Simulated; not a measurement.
# LaS (Fm-3m): melt, quench and glass, part 4 of 4

Aim: pack the atoms of LaS (Fm-3m) at random at 1.22 times the crystal's volume, melt them at 2200 K, quench, and relax to a glass.

DFT PBE, scalar-relativistic, plane waves, PAW. Earlier steps stand in the parts before.

### Step 15. The glass on a finer mesh

Input file input.yaml:

```yaml
crystal:
  lattice:
    - [8.6651159951, 0.0, 0.0]
    - [0.0, 8.6651159951, 0.0]
    - [0.0, 0.0, 8.6651159951]
  atoms:
    - { symbol: La, position: [0.9161116559, 0.7341698462, 0.7443271791] }
    - { symbol: La, position: [0.2474619017, 0.3898024678, 0.686991156] }
    - { symbol: La, position: [0.0821940422, 0.2091771936, 0.067761517] }
    - { symbol: La, position: [0.1554190586, 0.6829148034, 0.280791937] }
    - { symbol: La, position: [0.3274516603, -0.1495516763, 0.9143562724] }
    - { symbol: La, position: [0.6553387567, 0.1681635529, 0.8338512864] }
    - { symbol: La, position: [0.8474067683, 0.345153561, 0.4791142339] }
    - { symbol: La, position: [0.7251997991, 0.8846106344, 0.1958647836] }
    - { symbol: La, position: [0.1365710569, 0.0232871601, 0.4966758549] }
    - { symbol: La, position: [0.627651718, 0.5410956182, 0.8996942085] }
    - { symbol: La, position: [0.4660670868, 0.3101528339, 0.2807482303] }
    - { symbol: La, position: [0.5434014547, 0.775213447, 0.5404393331] }
    - { symbol: S, position: [0.3219688399, 0.0010550065, 0.2180596846] }
    - { symbol: S, position: [0.9269580939, 0.3861443188, 0.8131825343] }
    - { symbol: S, position: [0.1501351053, 0.3476689317, 0.3646552742] }
    - { symbol: S, position: [0.4041770663, 0.0635030987, 0.6602216297] }
    - { symbol: S, position: [0.2180798483, 0.7158804873, 0.6190073318] }
    - { symbol: S, position: [0.0088071852, 0.8727004316, 0.0292946723] }
    - { symbol: S, position: [0.5577516766, 0.427821454, 0.5889766788] }
    - { symbol: S, position: [0.8495554759, 0.6659949018, 0.3955763582] }
    - { symbol: S, position: [0.8109529496, 1.0141541843, 0.5805712764] }
    - { symbol: S, position: [0.4824840488, 0.6480577426, 0.18582558] }
    - { symbol: S, position: [0.378160534, 0.3144694537, -0.0319942241] }
    - { symbol: S, position: [0.7611651963, 0.214538406, 0.1657278639] }
basis:
  ecutwfc: 420
kpoints:
  mp_grid: { grid: [2, 2, 2] }
hamiltonian:
  xc: pbe
scf:
  occupations: { method: gaussian, width: 0.05 }
  n_extra_bands: 168
output:
  forces: true
  stress: true
  eigenvalues: true
  populations: true
  dos: { projected: true, de: 0.05 }
  bader: true
  write_density: true
  write_potential: true
  elf: true
  volumetric_format: npy
```

The run is started by

```bash
> dft run input.yaml --threads 8 --pin off --max-ram 14336MiB --backend cpu --events-out ev --progress --plain --runs-dir out
```

Log:

```text
Warning: RAYON_NUM_THREADS=8 ignored (pool sized by the plan → 8); use --threads N
La: projections on atomic orbitals take those of the free atom [Kr 4d10] 4f0 5s2 5p6 5d1 6s2, of charge +0.00 (hamiltonian.pseudopotentials.projection_atoms); the dataset's partial waves leave at most 1.9e-5 of an orbital's norm unspanned inside its sphere
scf.n_extra_bands = 168 over 102 filled bands (N_el = 204.0): the run solves 270 bands
Engine: dft, aarch64-unknown-linux-gnu
Pseudopotentials: kind: paw
Pseudopotential: La, paw, valence charge 11, recommended cutoff 420 eV (normal), La.paw
Pseudopotential: S, paw, valence charge 6, recommended cutoff 420 eV (normal), S.paw
Functional definition: PBE
  parameter kappa = 0.804
  parameter beta = 0.06672455060314922
  exchange = pbe_x(kappa = kappa, mu = beta*pi^2/3)
  correlation = pbe_c(beta = beta)
Crystal: 24 atoms, lattice volume = 650.614 Å³
Basis set: ecut = 420 eV, 12797 PW (Γ), exchange–correlation on 120×120×120 points (8 copies of the dense FFT grid, shifted against one another)
Bands: 270, of which v1, the nominal top of the filled ones, is band 102 counted from 1 (101 counted from 0)
Symmetry: 1 space group operations
Space group: P1 (ITA 1), of the structure as read, at distance tolerance 8.7e-5 Å
k-points: 8
Non-local potential: La, projectors of the file, l = 0: 3, l = 1: 2, l = 2: 2, l = 3: 3
Non-local potential: S, projectors of the file, l = 0: 2, l = 1: 2, l = 2: 2
PAW form: soft (Blöchl's): semilocal exchange-correlation on the pseudo side does not see the compensation charge
PAW one-centre angular grid: La, 590 points (default); XC on 64 Gauss nodes
PAW one-centre angular grid: S, 110 points (default); XC on 64 Gauss nodes
Initial density: superposition of atomic densities (neutral atoms: chi_scale 0, normalization atom), corrected by the library's trained network
Initial wavefunctions: pseudopotential atomic-orbital guess
Functional: x = pbe(κ = 0.804, μ = 0.2195149727645171), c = pbe(β = 0.06672455060314922)
SCF iter   1: F=—  HF=-85868.652401 eV  |F-HF|=—  |Δ(HF+E_count)|=         —  Δρ=4.26e-3  dr2=2.45e-1  ethr=1.77e-3  ⟨swp⟩=5.0  Hψ=7888  notcnv=0  defer=475
preconditioner: auto → Kerker (q_TF=auto, 2.249 Å⁻¹)  [metal: Δε(μ)=0.014 eV  Ē_g=13.248 eV  σ=0.050 eV  W_gap=0.15  n_scr=122 (ndim 8)  ℏωp=19.5 eV  f_vac=0.003  D(μ)=19.55/eV (n_scr^D=146)]
SCF iter   2: F=—  HF=-85868.630606 eV  |F-HF|=—  |Δ(HF+E_count)|=   2.18e-2  Δρ=2.34e-3  dr2=5.81e-2  ethr=1.20e-4  ⟨swp⟩=2.0  Hψ=2537  notcnv=0  defer=1278
SCF iter   3: F=—  HF=-85868.631940 eV  |F-HF|=—  |Δ(HF+E_count)|=   1.33e-3  Δρ=7.71e-4  dr2=1.03e-2  ethr=2.85e-5  ⟨swp⟩=3.0  Hψ=1764  notcnv=0  defer=1278
SCF iter   4: F=—  HF=-85868.632035 eV  |F-HF|=—  |Δ(HF+E_count)|=   9.52e-5  Δρ=2.59e-4  dr2=1.71e-3  ethr=5.04e-6  ⟨swp⟩=3.0  Hψ=1597  notcnv=0  defer=1278
SCF iter   5: F=—  HF=-85868.632036 eV  |F-HF|=—  |Δ(HF+E_count)|=   1.38e-6  Δρ=1.11e-4  dr2=3.15e-4  ethr=8.36e-7  ⟨swp⟩=2.6  Hψ=1167  notcnv=0  defer=1278
SCF iter   6: F=—  HF=-85868.632034 eV  |F-HF|=—  |Δ(HF+E_count)|=   2.70e-6  Δρ=4.90e-5  dr2=6.51e-5  ethr=1.55e-7  ⟨swp⟩=2.5  Hψ=1430  notcnv=0  defer=1278
SCF iter   7: F=—  HF=-85868.632208 eV  |F-HF|=—  |Δ(HF+E_count)|=   1.74e-4  Δρ=2.14e-5  dr2=1.29e-5  ethr=3.19e-8  ⟨swp⟩=2.0  Hψ=2177  notcnv=0  defer=1278
SCF iter   8: F=—  HF=-85868.632208 eV  |F-HF|=—  |Δ(HF+E_count)|=   3.30e-7  Δρ=9.98e-6  dr2=2.47e-6  ethr=6.31e-9  ⟨swp⟩=2.0  Hψ=1133  notcnv=0  defer=1278
SCF iter   9: F=—  HF=-85868.632208 eV  |F-HF|=—  |Δ(HF+E_count)|=   1.23e-7  Δρ=4.41e-6  dr2=4.54e-7  ethr=1.21e-9  ⟨swp⟩=2.0  Hψ=1622  notcnv=0  defer=1278
SCF iter  10: F=-85868.632208 eV  HF=-85868.632208 eV  |F-HF|=3.00e-8  |Δ(HF+E_count)|=   4.05e-8  Δρ=2.00e-6  dr2=9.82e-8  ethr=4.90e-11  ⟨swp⟩=15.0  Hψ=16122  notcnv=0
SCF 1 converged in 10 iterations: F = -85868.632208 eV  dr2 = 9.82e-8
SCF converged after 10 iterations
Free energy (F): -85868.632208 eV
Harris-Foulkes:  -85868.632208 eV  (|F-HF|=3.00e-8)
Internal energy: -85868.607081 eV  (E = F + TS)
E sigma→0 (E₀):  -85868.619645 eV
Entropy (-TS):   -0.025127 eV (-1.047 meV/atom)
Fermi energy:    10.614096 eV
--- Per-component energies (eV) ---
  E_band       = -456.672007
  E_kinetic    = 3607.240303
  E_local      = -5612.930594  (includes V_loc(G=0)·N_el)
  E_nonlocal   = 1493.221512
  E_hartree    = 1860.713057
  E_xc         = -2849.068622
  E_vxc        = -2836.013248  (∫ρ·V_xc dr)
  E_paw        = -72207.639230  (= ΣΔE_a)
  E_vpaw       = -829.612741  (= ΣTr[D̂ρ^β])
  E_aug_tail   = 0.000018  (compensation charges beyond the density's cutoff)
  E_ewald      = -12160.143525
  E_smearing   = -0.025127  (= −TS)
  E_closure    = -0.000000  (closes the sum)
  Σ components = -85868.632208   (vs F -85868.632208, Δ=0.00e0)
--- Forces (eV/Å), atoms counted from 1 ---
  atom   1  La     0.10632816     0.13213219    -0.05342485
  atom   2  La     0.01000870     0.23417611    -0.42811850
  atom   3  La    -0.26857085    -0.31481766     0.14872282
  atom   4  La    -0.03733362    -0.11322235     0.09857303
  atom   5  La     0.00803480     0.19011148     0.00242697
  atom   6  La     0.09731945    -0.37515848    -0.07327188
  atom   7  La     0.14225055     0.03275886    -0.14468559
  atom   8  La    -0.08083178     0.33984261    -0.33883933
  atom   9  La    -0.06038316     0.04792142    -0.05505847
  atom  10  La    -0.03730370    -0.14040448     0.30673150
  atom  11  La    -0.19569605    -0.02312143     0.03913804
  atom  12  La     0.04044217    -0.29331525    -0.07427541
  atom  13  S      0.22700287    -0.03196002     0.23283470
  atom  14  S     -0.09959365     0.25538249    -0.06205637
  atom  15  S      0.19552642     0.00626817    -0.02727594
  atom  16  S      0.02130686    -0.05171839     0.15052089
  atom  17  S     -0.02179324    -0.08666633    -0.26644365
  atom  18  S      0.14338900    -0.10440049     0.02751315
  atom  19  S     -0.26817339     0.15067286     0.03989136
  atom  20  S     -0.09682222    -0.10279173     0.40056918
  atom  21  S      0.01755804     0.00819067    -0.24262962
  atom  22  S     -0.08859601    -0.05572932     0.07348385
  atom  23  S      0.27019460     0.16287347     0.13165955
  atom  24  S     -0.02430783     0.13300565     0.11396227
  max |Σ_I F_I| component: 5.23e-5 eV/Å
--- Stress (GPa, compression-positive) ---
        2.165147       0.499174      -0.336689
        0.499174       0.118537       0.563767
       -0.336689       0.563767      -0.020903
  P = ⅓ Tr σ = 0.7543 GPa (7.543 kbar)
--- Band table (eV; the first three rows and the last of 8) ---
  k-point 0: bands = ["-22.6875", "-22.6684", "-22.6626", "-22.6415", "-22.5531", "-22.5450", "-22.5209", "-22.4804", "-22.3966", "-22.3560", "-22.3517", "-22.2857", "-7.1948", "-7.0865", "-7.0574", "-6.9816", "-6.9539", "-6.9096", "-6.8463", "-6.8419", "-6.8246", "-6.7676", "-6.7187", "-6.6854", "-6.5544", "-6.4950", "-6.4717", "-6.4321", "-6.4152", "-6.4069", "-6.3596", "-6.3273", "-6.3044", "-6.2997", "-6.2634", "-6.2596", "-6.2042", "-6.1863", "-6.1565", "-6.1239", "-6.1133", "-6.0832", "-6.0227", "-6.0136", "-5.9790", "-5.8965", "-5.8838", "-5.7110", "-3.0666", "-2.4815", "-2.4294", "-2.2938", "-2.2452", "-2.1829", "-2.1293", "-2.0792", "-2.0321", "-1.9546", "-1.9402", "-1.8182", "5.3475", "5.4636", "5.5870", "5.6524", "5.7484", "5.8312", "5.8531", "5.8908", "5.9262", "6.0370", "6.1256", "6.2067", "6.3001", "6.3377", "6.4085", "6.4492", "6.4838", "6.6129", "6.6632", "6.6852", "6.7522", "6.8212", "6.9001", "6.9695", "7.0449", "7.0945", "7.2868", "7.3496", "7.3966", "7.4830", "7.5135", "7.5953", "7.7219", "7.7948", "8.0462", "8.1194", "9.5329", "9.6187", "9.9020", "10.0446", "10.1941", "10.3471", "10.7148", "10.7320", "11.0387", "11.1236", "11.1817", "11.2366", "11.3287", "11.4036", "11.4920", "11.5203", "11.6065", "11.6184", "11.6573", "11.6877", "11.7438", "11.7836", "11.7961", "11.8044", "11.8403", "11.8590", "11.8860", "11.8962", "11.9147", "11.9185", "11.9338", "11.9453", "11.9565", "11.9709", "11.9859", "11.9993", "12.0150", "12.0201", "12.0307", "12.0566", "12.0623", "12.0838", "12.0857", "12.0963", "12.0992", "12.1197", "12.1258", "12.1449", "12.1597", "12.1689", "12.1720", "12.1905", "12.1942", "12.2000", "12.2136", "12.2233", "12.2314", "12.2389", "12.2524", "12.2550", "12.2613", "12.2691", "12.2828", "12.2915", "12.3042", "12.3133", "12.3196", "12.3302", "12.3480", "12.3575", "12.3682", "12.3780", "12.3850", "12.3952", "12.4034", "12.4155", "12.4268", "12.4356", "12.4441", "12.4576", "12.4680", "12.4859", "12.4876", "12.5082", "12.5187", "12.5332", "12.5347", "12.5605", "12.5692", "12.5770", "12.6137", "12.6310", "12.6358", "12.6623", "12.7001", "12.7409", "12.7743", "12.8028", "12.8609", "12.8764", "12.9531", "12.9760", "13.0562", "13.0592", "13.1254", "13.1574", "13.2433", "13.3199", "13.3476", "13.4300", "13.5305", "13.5561", "13.5788", "13.6442", "13.6529", "13.7333", "13.8428", "13.9011", "13.9275", "13.9839", "14.0178", "14.0924", "14.1533", "14.2088", "14.2378", "14.3453", "14.3885", "14.4745", "14.5092", "14.5993", "14.6263", "14.6709", "14.8076", "14.8345", "14.9573", "15.0970", "15.1694", "15.2722", "15.3413", "15.4284", "15.6078", "15.6109", "15.6600", "15.8515", "15.9224", "16.2425", "16.3753", "16.4824", "16.5410", "16.7450", "16.9329", "17.1129", "17.1242", "17.1872", "17.3260", "17.6312", "17.7051", "17.8550", "18.0436", "18.1139", "18.2823", "18.3729", "18.5162", "18.5761", "18.6081", "18.7097", "18.8181", "18.8359", "18.9109", "19.0678", "19.1562", "19.2192", "19.3028", "19.4623"]
[... 3 lines left out ...]
--- Löwdin populations: 24 sites ---
  site symbol       q [e]
     0     La     10.8091
     1     La     10.7995
     2     La     10.6231
     3     La     10.6466
     4     La     10.7297
     5     La     10.6483
     6     La     10.7643
     7     La     10.6578
     8     La     10.7957
     9     La     10.8551
    10     La     10.6207
    11     La     10.6883
    12      S      6.2928
    13      S      6.2635
    14      S      6.1449
    15      S      6.2049
    16      S      6.1234
    17      S      6.2304
    18      S      6.1583
    19      S      6.2318
    20      S      6.2980
    21      S      6.3043
    22      S      6.1674
    23      S      6.2854
  spilling = 0.003219 (of n_electrons = 204.000000)
--- Bader charges: 24 sites ---
  site symbol  charge [e]  shift [e]
     0     La      1.2510     0.0000
     1     La      1.4642     0.0000
     2     La      1.5685     0.0000
     3     La      1.4964     0.0000
     4     La      1.2538     0.0000
     5     La      1.4431     0.0000
     6     La      1.5223     0.0000
     7     La      1.3996     0.0000
     8     La      1.3027     0.0000
     9     La      0.8145     0.0000
    10     La      1.6328     0.0000
    11     La      1.2911     0.0000
    12      S     -1.3078     0.0000
    13      S     -1.4079     0.0000
    14      S     -1.4571     0.0000
    15      S     -1.3099     0.0000
    16      S     -1.4608     0.0000
    17      S     -1.4309     0.0000
    18      S     -1.3583     0.0000
    19      S     -1.2968     0.0000
    20      S     -1.3550     0.0000
    21      S     -1.3439     0.0000
    22      S     -1.3264     0.0000
    23      S     -1.3851     0.0000
  estimated error of the sums over rays = 7.4e-4 e
```

It took 42 s on 8 threads of Arm Neoverse V1, shared host; peak memory 5.3 GiB.

This gives: volume 27.109 Å³/atom, pressure 0.75 GPa, a metal on this mesh.

The density of states, summed over windows 1 eV wide (Fermi level at zero):

| from | to | total | La 4f | La 5d | S 3p |
| --- | --- | --- | --- | --- | --- |
| -7 | -6 | 0.00 | 0.00 | 0.00 | 0.00 |
| -6 | -5 | 4.25 | 0.03 | 0.94 | 2.71 |
| -5 | -4 | 31.23 | 0.44 | 6.76 | 21.54 |
| -4 | -3 | 28.29 | 0.82 | 4.43 | 21.60 |
| -3 | -2 | 8.23 | 0.37 | 0.94 | 6.63 |
| -2 | -1 | 0.04 | 0.00 | 0.03 | 0.00 |
| -1 | 0 | 11.46 | 0.92 | 8.73 | 0.63 |
| 0 | 1 | 24.83 | 7.99 | 13.47 | 1.07 |
| 1 | 2 | 143.48 | 128.38 | 10.85 | 1.30 |
| 2 | 3 | 45.58 | 23.79 | 16.51 | 2.40 |
| 3 | 4 | 32.25 | 3.00 | 21.55 | 2.95 |
| 4 | 5 | 24.49 | 0.87 | 15.88 | 3.26 |
| 5 | 6 | 15.63 | 0.31 | 7.04 | 2.35 |

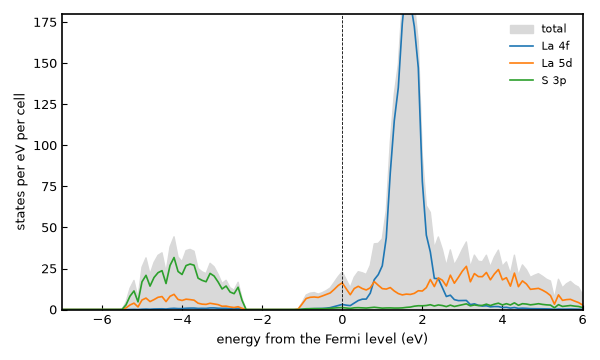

Total and projected density of states, in bins of 0.1 eV; the range shown is -7 to 6 eV. The tallest peak, 212 states per eV at 1.6 eV, runs off the scale.

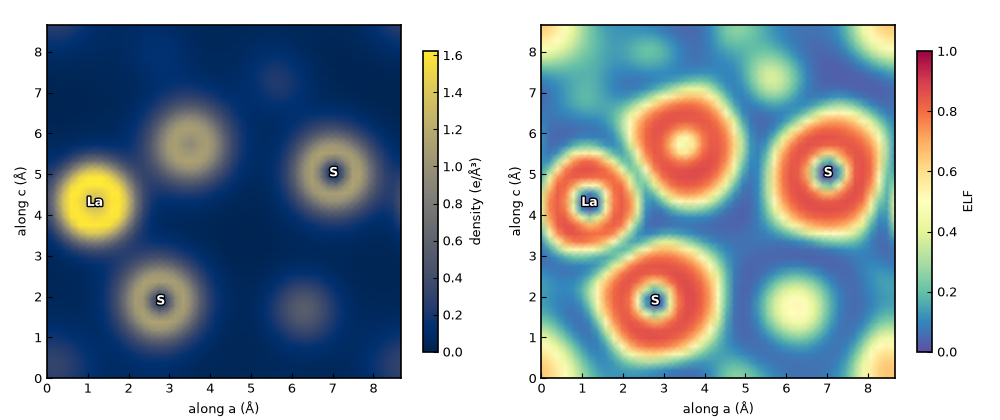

Density (left) and ELF (right) in a lattice plane of the grid's cell (edges 8.67 and 8.67 Å, at 0.014 of the third edge), which holds La and S. Only atoms in the plane are labelled. Both are smooth fields of the valence electrons: close to the nuclei they are not physical.

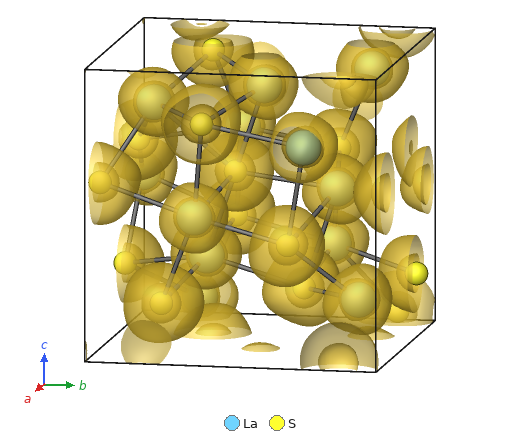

Surface of ELF = 0.76, drawn in one cell.

The highest ELF values outside the cores: 0.88 in the shell around S, 0.8 Å from S; 0.82 between the atoms, 2.6 Å from La.

### Step 16. Results

This closing draws on all 4 parts.

| quantity | value |
| --- | --- |
| liquid: length | 240 steps of 3 fs |
| liquid: temperature, first and last step | 2108 and 1991 K |
| liquid: temperature, second half | mean 2240 K, from 1670 to 3181 K |
| liquid: potential energy, second half | +209 meV/atom from this run's first step |
| quench: length | 240 steps of 3 fs |
| quench: temperature, first and last step | 2108 and 452 K |
| quench: temperature, second half | mean 816 K, from 242 to 1706 K |
| quench: potential energy, second half | -89 meV/atom from this run's first step |
| glass over crystal | +390 meV/atom |
| volume of glass over crystal | 1.065 |
| gap on the mesh, glass and crystal | none (metal), none (metal) |

**Reading.** Liquid: Against a set 2200 K the second half averages 2240 K with a spread of 293 K (in equilibrium 24 atoms would scatter by about 367 K, over a far longer run). Over the second half S atoms stand 1.0 Å (root mean square) from where they began, and the farthest move is 2.7 Å. No element travels much more than 1 Å, so the liquid hasn't yet diffused. Quench: Under a schedule from 2200 to 300 K over 720 fs, the atoms average 409 K over the last tenth of the run. Such a rate, of order 10^15 K/s, is far beyond any furnace or quench, and the atoms lag the set-point. Over the second half S atoms stand 0.7 Å (root mean square) from where they began, and the farthest move is 1.7 Å. The glass lies 390 meV/atom above the crystal at +6.5 % in volume. It was relaxed at the zone centre and read on a 2×2×2 mesh, where it is no exact minimum (largest force component 0.43 eV/Å), and it is one small sample. The runs last under a picosecond at the zone centre alone, so the structures keep a memory of the random packing. Spin–orbit coupling is left out.
